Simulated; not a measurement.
# Calculations on C$_{3}$H$_{8}$ClFSi

Part 1: Relaxation

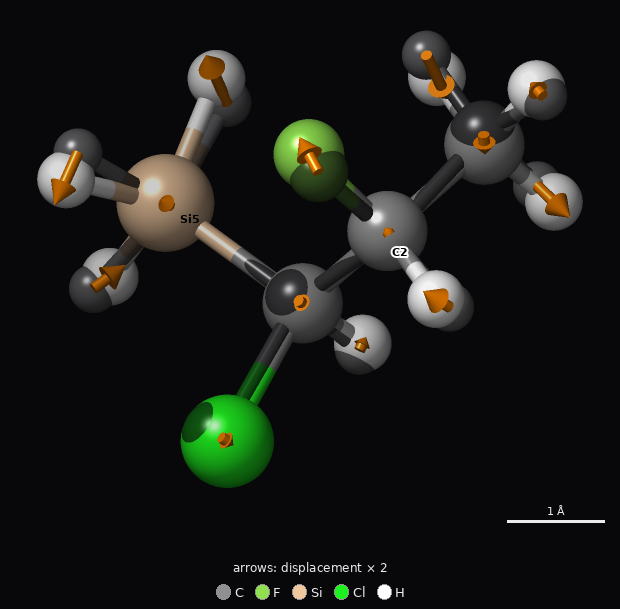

This is a relaxation of C3H8ClFSi. The starting structure is drawn faded, the final one solid; orange arrows show the displacements, 2 times their true length. The two geometries are superimposed by the best rigid fit.

A ball-and-stick model, seen at a tilt.

The run was meant to prepare an end point of a later path (torsion) calculation, from a guessed geometry; whether the relaxed structure still is that end point isn't judged here.

All numbers below come from an electronic-structure code, RKS r2SCANh/6-31G*. Settings: no spin polarisation; force threshold 0.015 eV/Å; at most 40 steps.

Which element moves most?

Answer. Hydrogen: up to 0.43 Å, against 0.23 Å for fluorine.

What happened in the run?

Answer. The energy falls by 0.446 eV in 10 geometry steps. The largest force component goes from 3.7 to 0.0039 eV/Å. The largest move after the best rigid fit is that of an H atom, 0.43 Å. Largest moves by element: H 0.43 Å, F 0.23 Å, C 0.13 Å, Si 0.09 Å, Cl 0.09 Å. Among the contacts that change: C–H 1.178 → 1.094 Å, H–Si 1.548 → 1.484 Å, C–F 1.342 → 1.396 Å, C–H 1.045 → 1.093 Å. Bond angles that change, for instance: C–C–Si 119.9° → 114.1°, C–C–C 118.0° → 112.5°, H–C–H 113.7° → 108.5°.

Part 2: Relaxation

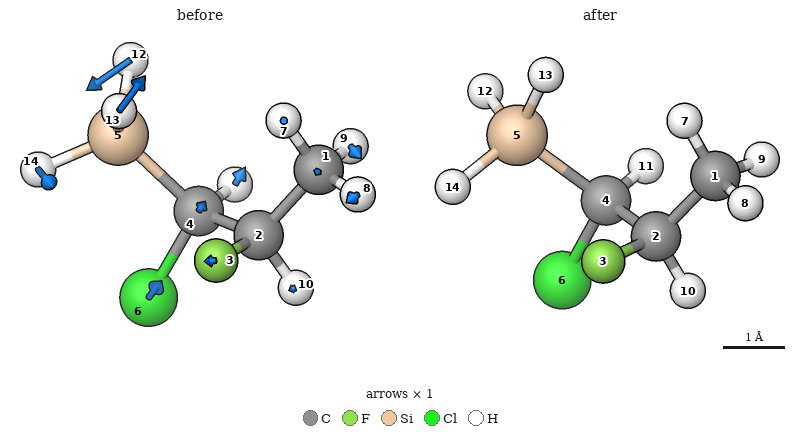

The structure of C3H8ClFSi before (left) and after (right) a relaxation, at one scale. The blue arrows give the displacements, at their true length.

The picture is a ball-and-stick view, seen at a tilt.

The run was meant to prepare an end point of a later path (torsion) calculation, from a guessed geometry; whether the relaxed structure still is that end point isn't judged here.

Method: RKS r2SCANh/6-31G* in the program. Set-up: no spin polarisation; force threshold 0.015 eV/Å; at most 40 steps.

**Summarise the run.**

Over 14 accepted moves (16 points after the start) the energy falls by 12.6 kcal/mol. The largest force component goes from 3.5 to 0.0041 eV/Å. The line search rejected the trial steps at points 10, 13 of the run, counted from 0. The largest moves after the best rigid fit, 0.95 Å, are those of H12 and H14. Largest moves by element: H 0.95 Å, Cl 0.55 Å, C 0.25 Å, F 0.23 Å, Si 0.06 Å. Some distances before and after: C4–H11 1.178 → 1.094 Å, Si5–H13 1.548 → 1.487 Å, C2–F3 1.342 → 1.397 Å, C1–H8 1.045 → 1.093 Å. Among the angles between lasting bonds that change: C2–C4–Si5 119.9° → 114.0°, C1–C2–C4 118.0° → 112.5°, H8–C1–H9 113.7° → 108.5°. Among other motions, groups turn about C4–Si5 by about 50°.

Part 3: Path

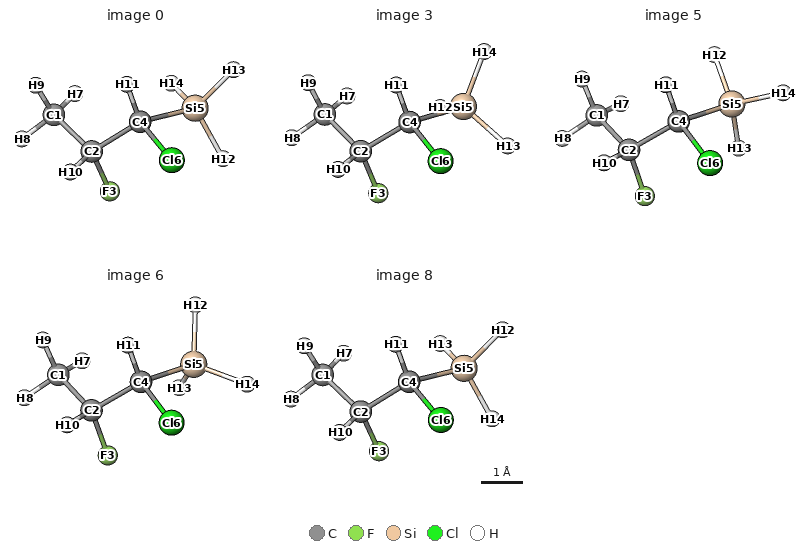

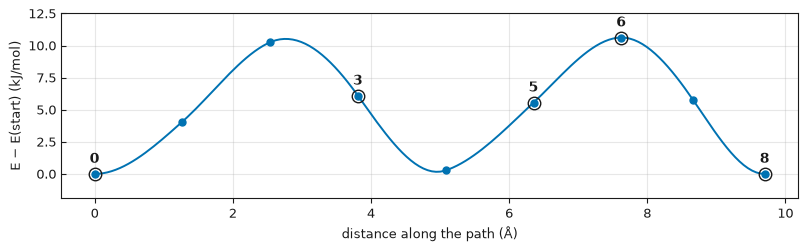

A search for the minimum-energy path of C3H8ClFSi by the nudged elastic band. Images are numbered from 0 (start) to 8 (end). A ball-and-stick model, seen from a free direction.

Level of theory: RKS r2SCANh/6-31G*. Settings: 7 movable images; climbing image; force threshold 0.05 eV/Å; iteration limit 44; starting path through a guess of the saddle point.

> Describe the mechanism and the energy profile.

The two ends have the same energy, and the highest point, image 6, lies 10.6 kJ/mol above the start. The profile has 2 maxima (images 2, 6) with a dip at image 4 (+0.3 kJ/mol), so the process runs in steps. The path has more than one stage, and so few images may leave a stage unresolved. No bond forms or breaks between the ends. Among the angles between lasting bonds that change up to the highest image: C4–Si5–H13 107.4° → 111.2°, Si5–C4–Cl6 106.0° → 109.7°. The band converged in 16 iterations. The largest component of the band force went from 500 to 0.016 eV/Å. The climbing image converged on the top of the path. Its vibrational analysis gives one imaginary mode (137i cm⁻¹), as a transition state must have.

Cost: 6.4 min on 2 threads of Intel(R) Xeon(R) 6975P-C (Granite Rapids) (shared host), peak memory 0.36 GiB.
